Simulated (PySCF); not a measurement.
Run report: BHOF2, geometry relaxation

BHOF2, computed with B3LYP/6-31G*, RKS (PySCF 2.14.0).

The geometry comes from this level: PBE0-D4/def2-TZVP symmetrised. Figures and captions count atoms from 1; the log counts them from 0 in places.

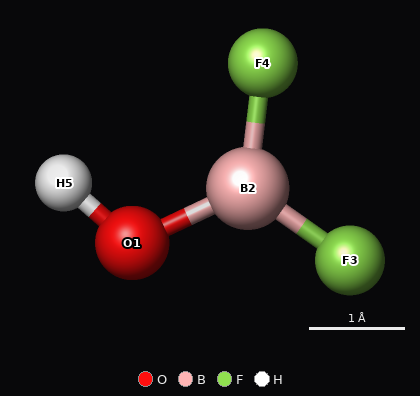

Fig. 1: The structure as given in the input (ball-and-stick view, seen on its broad side; atoms are numbered from 1 in the order of the input). Bond lengths as drawn: B–F 1.32 to 1.33 Å, B–O 1.35 Å and H–O 0.96 Å.

**Input file (calc.py)**
```python
from pyscf import gto, dft, symm
from pyscf.hessian import thermo
from pyscf.geomopt.geometric_solver import kernel as optimise

mol = gto.M(
    atom='''
O     -0.065603     1.381112     0.043816
B      0.001527     0.037902     0.006716
F      0.626797    -0.606518     0.970206
F     -0.543763    -0.671568    -0.973824
H     -0.540123     1.760882    -0.699374
''',
    basis='6-31g*',
    verbose=3,
    max_memory=1860,
)

myscf = dft.RKS(mol, xc='b3lyp')
myscf.conv_tol = 1e-10
myscf.grids.level = 4
converged, mol_eq = optimise(myscf, maxsteps=80)
print('converged:', converged)
print(mol_eq.tostring())

myscf.reset(mol_eq)
mol = mol_eq
myscf.kernel()
e_final = myscf.e_tot
print('Final energy', e_final)
hess = myscf.Hessian().kernel()
modes = thermo.harmonic_analysis(mol, hess)
thermo.dump_normal_mode(mol, modes)
symm.geom.TOLERANCE = 1e-3  # for the symmetry number
th = thermo.thermo(myscf, modes['freq_au'], 298.15, 101325)
thermo.dump_thermo(mol, th)
```

Machine: 1 thread of Arm Neoverse V2, 24 GiB of memory available, shared host.

Launch command:
```bash
OMP_NUM_THREADS=1 python calc.py
```

**Log**
```
#|     Arguments passed to driver run_optimizer():      |#
customengine              <pyscf.geomopt.geometric_solver.PySCFEngine object>
maxiter                   80
----------------------------------------------------------
Custom engine selected.
Bonds will be generated from interatomic distances less than 1.20 times sum of covalent radii
15 internal coordinates being used (instead of 15 Cartesians)
Internal coordinate system (atoms numbered from 1):
Distance 1-2
Distance 1-5
Distance 2-3
Distance 2-4
Angle 2-1-5
Angle 1-2-4
Angle 3-2-4
Out-of-Plane 2-1-3-4
Dihedral 5-1-2-3
Dihedral 5-1-2-4
Translation-X 1-5
Translation-Y 1-5
Translation-Z 1-5
Rotation-A 1-5
Rotation-B 1-5
Rotation-C 1-5
<class 'geometric.internal.Distance'> : 4
<class 'geometric.internal.Angle'> : 3
<class 'geometric.internal.OutOfPlane'> : 1
<class 'geometric.internal.Dihedral'> : 2
<class 'geometric.internal.TranslationX'> : 1
<class 'geometric.internal.TranslationY'> : 1
<class 'geometric.internal.TranslationZ'> : 1
<class 'geometric.internal.RotationA'> : 1
<class 'geometric.internal.RotationB'> : 1
<class 'geometric.internal.RotationC'> : 1
> ===== Optimization Info: ====
> Job type: Energy minimization
> Maximum number of optimization cycles: 80
> Initial / maximum trust radius (Angstrom): 0.100 / 0.300
> Convergence Criteria:
> Will converge when all 5 criteria are reached:
>  |Delta-E| < 1.00e-06
>  RMS-Grad  < 3.00e-04
>  Max-Grad  < 4.50e-04
>  RMS-Disp  < 1.20e-03
>  Max-Disp  < 1.80e-03
> === End Optimization Info ===

Geometry optimization cycle 1
Cartesian coordinates (Angstrom)
 Atom        New coordinates             dX        dY        dZ
   O  -0.065603   1.381112   0.043816    0.000000  0.000000  0.000000
   B   0.001527   0.037902   0.006716    0.000000  0.000000  0.000000
   F   0.626797  -0.606518   0.970206    0.000000  0.000000  0.000000
   F  -0.543763  -0.671568  -0.973824    0.000000  0.000000  0.000000
   H  -0.540123   1.760882  -0.699374    0.000000  0.000000  0.000000

WARN: Mole.unit (angstrom) is changed to Bohr

converged SCF energy = -300.524142838799
--------------- RKS_Scanner gradients ---------------
         x                y                z
0 O    -0.0035340670    -0.0042268376    -0.0063161062
1 B     0.0002986585     0.0003831149     0.0005398476
2 F    -0.0034058765     0.0029127461    -0.0052741864
3 F     0.0029821623     0.0028549592     0.0052745136
4 H     0.0036389764    -0.0019093964     0.0058114085
----------------------------------------------
cycle 1: E = -300.524142839  dE = -300.524  norm(grad) = 0.0146357
Step    0 : Gradient = 6.545e-03/8.381e-03 (rms/max) Energy = -300.5241428388
Hessian Eigenvalues: 2.30000e-02 3.15207e-02 5.00000e-02 ... 5.60122e-01 6.01098e-01 6.26786e-01

Geometry optimization cycle 2
Cartesian coordinates (Angstrom)
 Atom        New coordinates             dX        dY        dZ
   O  -0.063764   1.385474   0.047138    0.001839  0.004362  0.003322
   B   0.002577   0.036474   0.007575    0.001050 -0.001428  0.000859
   F   0.631116  -0.610118   0.975457    0.004319 -0.003600  0.005251
   F  -0.547010  -0.670718  -0.980118   -0.003247  0.000850 -0.006294
   H  -0.543017   1.759926  -0.704389   -0.002894 -0.000956 -0.005015
converged SCF energy = -300.524330481224
--------------- RKS_Scanner gradients ---------------
         x                y                z
0 O    -0.0004723181    -0.0010197782    -0.0009079854
1 B    -0.0000182128    -0.0000070148     0.0000268577
2 F    -0.0002555298     0.0004514719    -0.0003549088
3 F     0.0003037902     0.0002114569     0.0005306953
4 H     0.0004249725     0.0003795706     0.0007403643
----------------------------------------------
cycle 2: E = -300.524330481  dE = -0.000187642  norm(grad) = 0.00194296
Step    1 : Displace = 6.007e-03/7.781e-03 (rms/max) Trust = 1.000e-01 (=) Grad = 8.689e-04/1.445e-03 (rms/max) E (change) = -300.5243304812 (-1.876e-04) Quality = 1.121
Hessian Eigenvalues: 2.30000e-02 3.15214e-02 4.99805e-02 ... 5.57657e-01 5.96415e-01 6.23897e-01

Geometry optimization cycle 3
Cartesian coordinates (Angstrom)
 Atom        New coordinates             dX        dY        dZ
   O  -0.063242   1.388152   0.048000    0.000522  0.002678  0.000862
   B   0.004207   0.038251   0.009107    0.001630  0.001776  0.001532
   F   0.631833  -0.614141   0.974807    0.000717 -0.004024 -0.000650
   F  -0.547149  -0.666114  -0.980786   -0.000139  0.004604 -0.000669
   H  -0.544657   1.753909  -0.707662   -0.001640 -0.006017 -0.003273
converged SCF energy = -300.524339796256
--------------- RKS_Scanner gradients ---------------
         x                y                z
0 O    -0.0002231477    -0.0001334152    -0.0003505152
1 B     0.0000864079     0.0003989030     0.0001004561
2 F     0.0000992572    -0.0005021058     0.0001776367
3 F     0.0000387775    -0.0000029548     0.0001140929
4 H    -0.0000180919     0.0002526627    -0.0000053572
----------------------------------------------
cycle 3: E = -300.524339796  dE = -9.31503e-06  norm(grad) = 0.000859871
Step    2 : Displace = 4.535e-03/6.843e-03 (rms/max) Trust = 1.414e-01 (+) Grad = 3.845e-04/5.418e-04 (rms/max) E (change) = -300.5243397963 (-9.315e-06) Quality = 0.948
Hessian Eigenvalues: 2.29995e-02 3.15790e-02 4.93946e-02 ... 5.59257e-01 5.93024e-01 6.67195e-01

Geometry optimization cycle 4
Cartesian coordinates (Angstrom)
 Atom        New coordinates             dX        dY        dZ
   O  -0.062233   1.387941   0.049305    0.001009 -0.000211  0.001305
   B   0.003668   0.037894   0.007843   -0.000539 -0.000357 -0.001264
   F   0.632588  -0.612042   0.974191    0.000755  0.002099 -0.000616
   F  -0.547669  -0.665860  -0.982908   -0.000520  0.000255 -0.002121
   H  -0.544213   1.751188  -0.707407    0.000444 -0.002721  0.000256
converged SCF energy = -300.524340313493
--------------- RKS_Scanner gradients ---------------
         x                y                z
0 O     0.0002869725     0.0000460293     0.0004320837
1 B    -0.0002828307     0.0001978319    -0.0002617110
2 F     0.0001848744     0.0001092137     0.0002924116
3 F    -0.0001461011    -0.0002204794    -0.0003045931
4 H    -0.0000586404    -0.0001183642    -0.0001216534
----------------------------------------------
cycle 4: E = -300.524340313  dE = -5.17238e-07  norm(grad) = 0.000886219
Step    3 : Displace = 2.021e-03/2.658e-03 (rms/max) Trust = 2.000e-01 (+) Grad = 3.963e-04/5.207e-04 (rms/max) E (change) = -300.5243403135 (-5.172e-07) Quality = 0.182
Hessian Eigenvalues: 2.30005e-02 3.18888e-02 4.84549e-02 ... 5.63048e-01 6.23610e-01 6.96697e-01

Geometry optimization cycle 5
Cartesian coordinates (Angstrom)
 Atom        New coordinates             dX        dY        dZ
   O  -0.062618   1.387814   0.048504   -0.000385 -0.000128 -0.000801
   B   0.004347   0.037860   0.007874    0.000679 -0.000034  0.000031
   F   0.632540  -0.613074   0.973719   -0.000049 -0.001032 -0.000472
   F  -0.547232  -0.665847  -0.982382    0.000437  0.000013  0.000526
   H  -0.544525   1.752039  -0.707587   -0.000312  0.000851 -0.000180
converged SCF energy = -300.524341498434
--------------- RKS_Scanner gradients ---------------
         x                y                z
0 O     0.0000052677    -0.0000395937     0.0000367061
1 B    -0.0000019269     0.0001116434    -0.0000696728
2 F     0.0000101251    -0.0000318853     0.0000784803
3 F    -0.0000269442    -0.0000308656    -0.0000003908
4 H    -0.0000024824     0.0000043638    -0.0000085492
----------------------------------------------
cycle 5: E = -300.524341498  dE = -1.18494e-06  norm(grad) = 0.000171232
Step    4 : Displace = 8.482e-04/9.759e-04 (rms/max) Trust = 1.011e-03 (-) Grad = 7.658e-05/1.316e-04 (rms/max) E (change) = -300.5243414984 (-1.185e-06) Quality = 1.031
Hessian Eigenvalues: 2.30022e-02 3.29683e-02 4.76926e-02 ... 5.59804e-01 5.95803e-01 6.84837e-01

Geometry optimization cycle 6
Cartesian coordinates (Angstrom)
 Atom        New coordinates             dX        dY        dZ
   O  -0.062601   1.387657   0.048205    0.000017 -0.000156 -0.000299
   B   0.004284   0.037658   0.007685   -0.000063 -0.000203 -0.000189
   F   0.633178  -0.613402   0.972880    0.000639 -0.000327 -0.000839
   F  -0.546879  -0.665811  -0.982918    0.000353  0.000036 -0.000536
   H  -0.544552   1.751903  -0.707828   -0.000027 -0.000136 -0.000241
converged SCF energy = -300.524341482229
--------------- RKS_Scanner gradients ---------------
         x                y                z
0 O     0.0000183702    -0.0000116321    -0.0000326068
1 B    -0.0000996000     0.0000266915     0.0000671941
2 F     0.0000232550    -0.0000196314    -0.0000037030
3 F     0.0000353699     0.0000077270     0.0000060091
4 H     0.0000068244     0.0000103372     0.0000001865
----------------------------------------------
cycle 6: E = -300.524341482  dE = 1.62046e-08  norm(grad) = 0.000138289
```

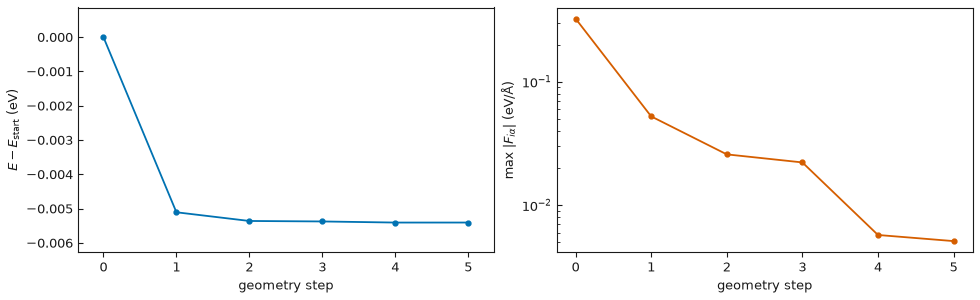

Fig. 2: Progress of the relaxation, step by step (steps are counted from 0). H5 moves most after the best rigid fit: 0.012 Å. By element the largest moves are H 0.012 Å, F 0.010 Å, O 0.010 Å, B 0.004 Å. Among the contacts that change: O1–H5 0.960 → 0.968 Å, O1–B2 1.345 → 1.352 Å, B2–F4 1.327 → 1.334 Å, B2–F3 1.317 → 1.323 Å. After 5 geometry steps the energy has fallen by 0.005 eV. Largest force component: 0.32 eV/Å at the start, 0.0051 eV/Å at the end. (Atoms are counted from 1 in the order of the input.)

```
Step    5 : Displace = 2.456e-04/4.422e-04 (rms/max) Trust = 1.429e-03 (+) Grad = 6.184e-05/1.231e-04 (rms/max) E (change) = -300.5243414822 (+1.620e-08) Quality = -0.239
Hessian Eigenvalues: 2.30022e-02 3.29683e-02 4.76926e-02 ... 5.59804e-01 5.95803e-01 6.84837e-01
Converged! =D

converged: True
O          -0.06260136        1.38765729        0.04820490
B           0.00428439        0.03765767        0.00768498
F           0.63317831       -0.61340197        0.97288015
F          -0.54687896       -0.66581078       -0.98291753
H          -0.54455153        1.75190337       -0.70782844
converged SCF energy = -300.524341482245
Final energy -300.52434148224523
Mode                                 0                   1                   2
Irrep
Freq [cm^-1]                      442.1507            478.9663            547.7734
Reduced mass [au]                   5.0060             15.1059              1.1182
Force const [Dyne/A]                0.5766              2.0418              0.1977
Char temp [K]                     636.1564            689.1259            788.1239
Normal mode                   x     y     z       x     y     z       x     y     z
       0   O                -0.07 -0.01 -0.11   -0.02  0.11 -0.02   -0.05 -0.00  0.03
       1   B                 0.05 -0.01  0.07   -0.00  0.09  0.01   -0.04 -0.00  0.03
       2   F                 0.03 -0.09  0.04   -0.05 -0.09 -0.09    0.03  0.00 -0.02
       3   F                 0.01  0.12  0.02    0.07 -0.06  0.10   -0.00 -0.00  0.00
       4   H                -0.12 -0.29 -0.22   -0.02  0.09 -0.03    0.80  0.05 -0.49
Mode                                 3                   4                   5
Irrep
Freq [cm^-1]                      684.0126            884.8419           1025.3015
Reduced mass [au]                  10.2079             11.0690              1.3370
Force const [Dyne/A]                2.8139              5.1061              0.8281
Char temp [K]                     984.1418           1273.0904           1475.1806
Normal mode                   x     y     z       x     y     z       x     y     z
       0   O                 0.06  0.00 -0.04    0.01 -0.14  0.01    0.04  0.06  0.07
       1   B                -0.23 -0.02  0.14   -0.00 -0.01 -0.00    0.02  0.01  0.03
       2   F                 0.04  0.00 -0.03   -0.06  0.07 -0.10   -0.02  0.02 -0.03
       3   F                 0.05  0.00 -0.03    0.05  0.07  0.09   -0.02 -0.04 -0.04
       4   H                -0.10 -0.01  0.06    0.01 -0.19 -0.01   -0.12 -0.80 -0.28
Mode                                 6                   7                   8
Irrep
Freq [cm^-1]                     1464.1781           1514.6721           3796.4970
Reduced mass [au]                   9.7275              8.6622              1.0661
Force const [Dyne/A]               12.2869             11.7089              9.0537
Char temp [K]                    2106.6263           2179.2760           5462.3139
Normal mode                   x     y     z       x     y     z       x     y     z
       0   O                 0.01  0.07  0.02    0.01 -0.08  0.01   -0.03  0.03 -0.05
       1   B                -0.10 -0.15 -0.18   -0.09  0.21 -0.13   -0.00 -0.00 -0.00
       2   F                 0.02 -0.01  0.03    0.04 -0.04  0.06    0.00 -0.00  0.00
       3   F                 0.03  0.04  0.06    0.00 -0.01  0.01   -0.00 -0.00 -0.00
       4   H                -0.03 -0.12 -0.07   -0.01 -0.18 -0.03    0.48 -0.39  0.75
temperature 298.1500 [K]
pressure 101325.00 [Pa]
Rotational constants [GHz] 10.26084 9.95357 5.05244
Symmetry number 1
Zero-point energy (ZPE) 0.02469 [Eh]   64827.990 [J/mol]
                           tot       elec      trans        rot        vib
Entropy [J/mol/K]       272.307      0.000    160.963    100.196     11.149
Cv [J/mol/K]             48.822      0.000     12.472     12.472     23.878
Cp [J/mol/K]             57.136      0.000     20.786     12.472     23.878
Internal energy [J/mol]                      3718.434   3718.434  67248.544
Internal energy [Eh]   -300.49590  -300.52434
Enthalpy [J/mol]                             6197.391   3718.434  67248.544
Enthalpy [Eh]          -300.49495
Gibbs free energy [J/mol]                  -41793.627 -26154.870  63924.498
Gibbs free energy [Eh] -300.52587
```

**Trajectory as extended XYZ (Å, eV, eV/Å), 6 frames, from step=0 to step=5**
```
5
Properties=species:S:1:pos:R:3:forces:R:3 step=0 energy=-8177.67853
O    -0.0656    1.3811    0.0438    0.1817   0.2174   0.3248
B     0.0015    0.0379    0.0067   -0.0154  -0.0197  -0.0278
F     0.6268   -0.6065    0.9702    0.1751  -0.1498   0.2712
F    -0.5438   -0.6716   -0.9738   -0.1533  -0.1468  -0.2712
H    -0.5401    1.7609   -0.6994   -0.1871   0.0982  -0.2988
5
Properties=species:S:1:pos:R:3:forces:R:3 step=1 energy=-8177.68363
O    -0.0638    1.3855    0.0471    0.0243   0.0524   0.0467
B     0.0026    0.0365    0.0076    0.0009   0.0004  -0.0014
F     0.6311   -0.6101    0.9755    0.0131  -0.0232   0.0182
F    -0.5470   -0.6707   -0.9801   -0.0156  -0.0109  -0.0273
H    -0.5430    1.7599   -0.7044   -0.0219  -0.0195  -0.0381
5
Properties=species:S:1:pos:R:3:forces:R:3 step=2 energy=-8177.68389
O    -0.0632    1.3882    0.0480    0.0115   0.0069   0.0180
B     0.0042    0.0383    0.0091   -0.0044  -0.0205  -0.0052
F     0.6318   -0.6141    0.9748   -0.0051   0.0258  -0.0091
F    -0.5471   -0.6661   -0.9808   -0.0020   0.0002  -0.0059
H    -0.5447    1.7539   -0.7077    0.0009  -0.0130   0.0003
5
Properties=species:S:1:pos:R:3:forces:R:3 step=3 energy=-8177.68390
O    -0.0622    1.3879    0.0493   -0.0148  -0.0024  -0.0222
B     0.0037    0.0379    0.0078    0.0145  -0.0102   0.0135
F     0.6326   -0.6120    0.9742   -0.0095  -0.0056  -0.0150
F    -0.5477   -0.6659   -0.9829    0.0075   0.0113   0.0157
H    -0.5442    1.7512   -0.7074    0.0030   0.0061   0.0063
5
Properties=species:S:1:pos:R:3:forces:R:3 step=4 energy=-8177.68393
O    -0.0626    1.3878    0.0485   -0.0003   0.0020  -0.0019
B     0.0043    0.0379    0.0079    0.0001  -0.0057   0.0036
F     0.6325   -0.6131    0.9737   -0.0005   0.0016  -0.0040
F    -0.5472   -0.6658   -0.9824    0.0014   0.0016   0.0000
H    -0.5445    1.7520   -0.7076    0.0001  -0.0002   0.0004
5
Properties=species:S:1:pos:R:3:forces:R:3 step=5 energy=-8177.68393
O    -0.0626    1.3877    0.0482   -0.0009   0.0006   0.0017
B     0.0043    0.0377    0.0077    0.0051  -0.0014  -0.0035
F     0.6332   -0.6134    0.9729   -0.0012   0.0010   0.0002
F    -0.5469   -0.6658   -0.9829   -0.0018  -0.0004  -0.0003
H    -0.5446    1.7519   -0.7078   -0.0004  -0.0005   0.0000
```

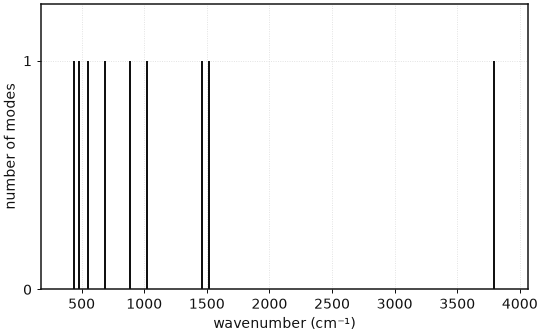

Fig. 3: Harmonic vibrational wavenumbers from the force constants; neighbouring modes closer than 15 cm⁻¹ are counted in one stick. 9 modes from 442 to 3796 cm⁻¹, none imaginary.

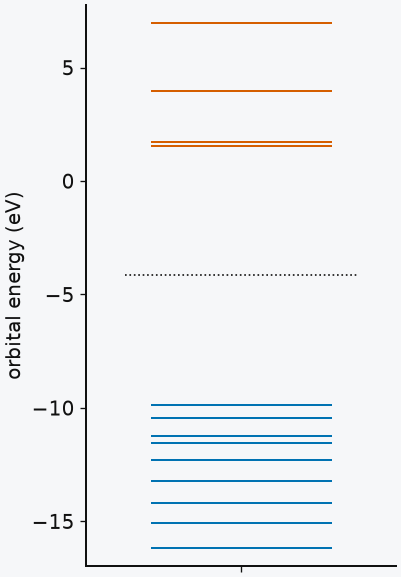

Fig. 4: Orbital energies near the frontier; the dotted line parts filled from empty levels, and levels within 0.02 eV of each other stand side by side. Highest filled −9.86 eV, lowest empty 1.54 eV, 11.40 eV apart.

**Results in brief**

- outcome: converged
- total energy: −300.524341 hartree
- basis functions: 58
- HOMO: −9.86 eV
- LUMO: 1.54 eV
- zero-point energy: 0.024692 hartree
- dipole moment: 1.99 D
- wavenumbers, lowest and highest: 442 and 3796 cm⁻¹
- wall time: 81 s
- peak memory: 0.83 GiB
